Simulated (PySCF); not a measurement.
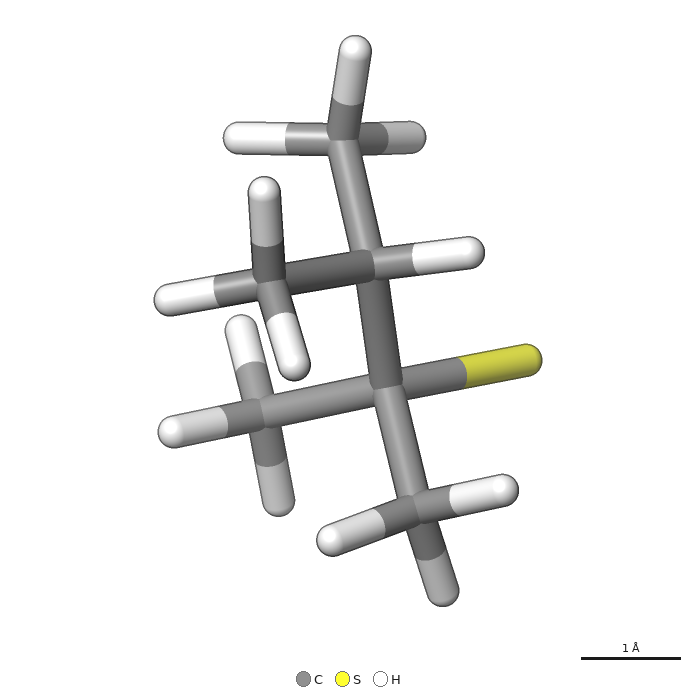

The picture shows a molecular structure as a stick model.

State: charge −1, singlet. Computed geometry: PBE0-D3(BJ)/def2-SVP optimisation. No frequency run is at hand to confirm it as a minimum.

What does the picture show?

Formula C6H13S(-). Its SMILES string is `CC(C)C(C)(C)[S-]`. It has no ring. Coordination: 6 C tetrahedral.

More results for the same structure follow; atom numbers are the same in all pictures, views and colours differ.

**Electronic properties**

No frequency run is at hand to confirm it as a minimum. Method: CAM-B3LYP/def2-SVPD in water (IEF-PCM) (PySCF 2.14.0). Excitations: vertical, linear response.

Predict the main results.

- HOMO energy (Kohn–Sham orbital): −6.32 eV
- mean static polarisability: 163.1 bohr³
- lowest vertical singlet excitation: 4.79 eV
- its oscillator strength: 0.079
- brightest of the 6 lowest singlets: 4.89 eV
- its oscillator strength: 0.08

**Charges**

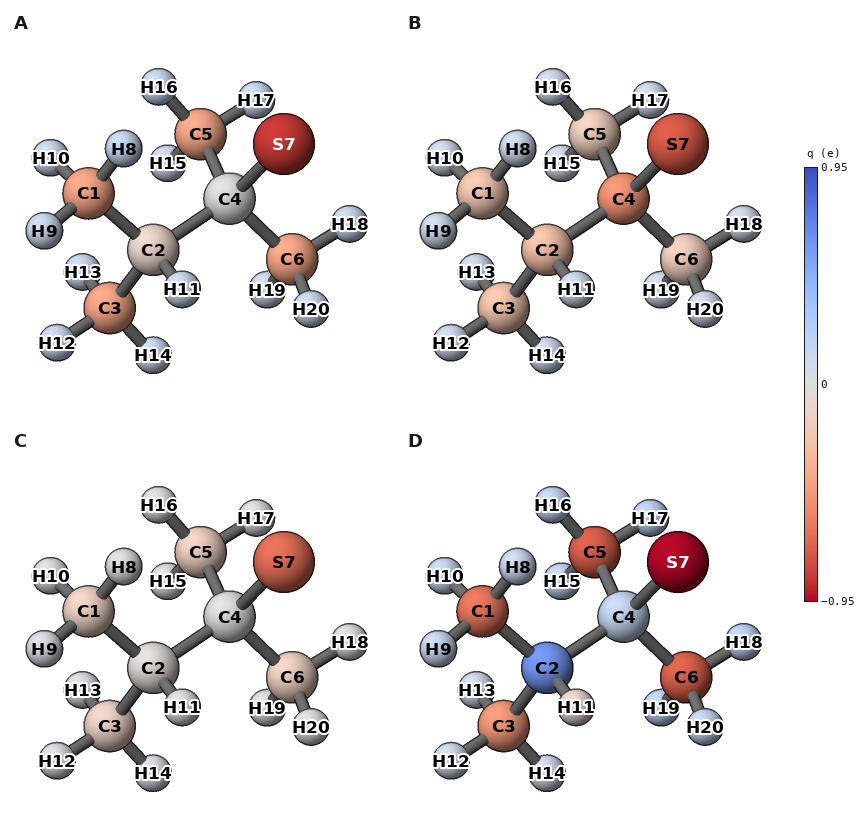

Atomic charges of one calculation by 4 schemes, on one colour scale. No frequency run is at hand to confirm it as a minimum. Level of theory: PBE0/pcSseg-1 in chloroform (IEF-PCM) (PySCF 2.14.0).

The schemes are ESP-fitted, Hirshfeld, IAO, Mulliken. Which panel shows which?

A IAO, B Mulliken, C Hirshfeld, D ESP-fitted.

List the charges (e), one line for each set of equivalent atoms.

```
atom    IAO  Mulliken  Hirshfeld  ESP-fitted
  C1  −0.41     −0.22      −0.14       −0.62
  C2  −0.09     −0.25      −0.03        0.60
  C3  −0.41     −0.24      −0.13       −0.47
  C4  −0.01     −0.49       0.00        0.15
  C5  −0.41     −0.16      −0.14       −0.71
  C6  −0.40     −0.16      −0.14       −0.70
  S7  −0.83     −0.72      −0.65       −0.94
  H8   0.14      0.10       0.00        0.11
  H9   0.12      0.10       0.02        0.12
 H10   0.11      0.09       0.02        0.15
 H11   0.12      0.09       0.01       −0.07
 H12   0.12      0.10       0.03        0.09
 H13   0.12      0.10       0.03        0.09
 H14   0.13      0.11       0.03        0.09
 H15   0.10      0.08       0.02        0.18
 H16   0.13      0.10       0.02        0.18
 H17   0.13      0.09       0.01        0.21
 H18   0.13      0.10       0.01        0.20
 H19   0.10      0.08       0.02        0.19
 H20   0.12      0.09       0.02        0.16
```

**Quadrupole coupling**

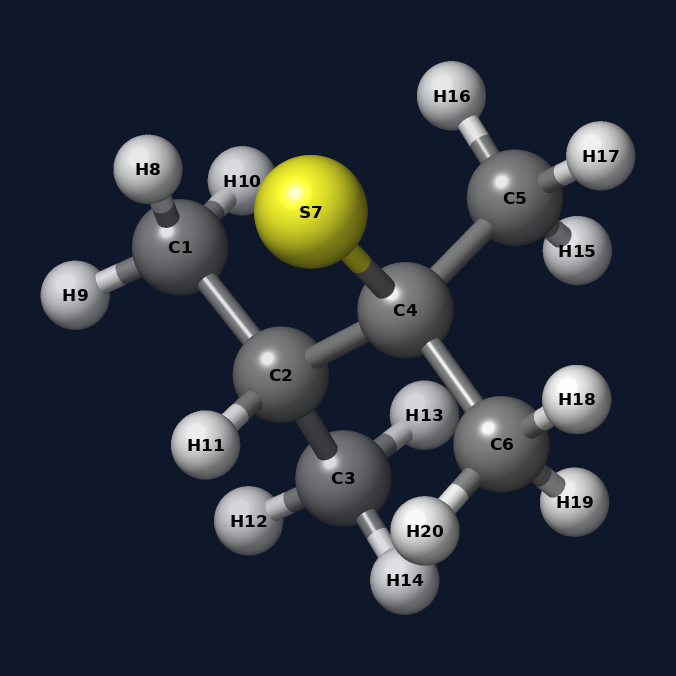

No frequency run is at hand to confirm it as a minimum. Electric field gradients from the ground-state density, PBE0/pcSseg-1 in chloroform (IEF-PCM) (PySCF 2.14.0), non-relativistic apart from any core potentials.

Give the largest field-gradient component, the quadrupole coupling constant and the asymmetry for 33S at S7 (Q = −67.81 mb), 2H at H8 (Q = 2.86 mb), 2H at H9 (Q = 2.86 mb).

| atom | V_zz (a.u.) | e²qQ/h (MHz) | η |
| --- | --- | --- | --- |
| S7 | 2.677 | −42.6 | 0.02 |
| H8 | 0.278 | 0.187 | 0.02 |
| H9 | 0.291 | 0.196 | 0.02 |

Mulliken values depend strongly on the basis set and can even reverse the polarity of a bond.

Wall times with 20 atoms in the input: PBE0/pcSseg-1 NMR shielding, 29 s; TDDFT CAM-B3LYP/def2-SVPD, 55 s; PBE0-D3(BJ)/def2-SVP geometry optimisation, 62 s. They ran on one thread (processor not recorded). This isn't a like-for-like benchmark.
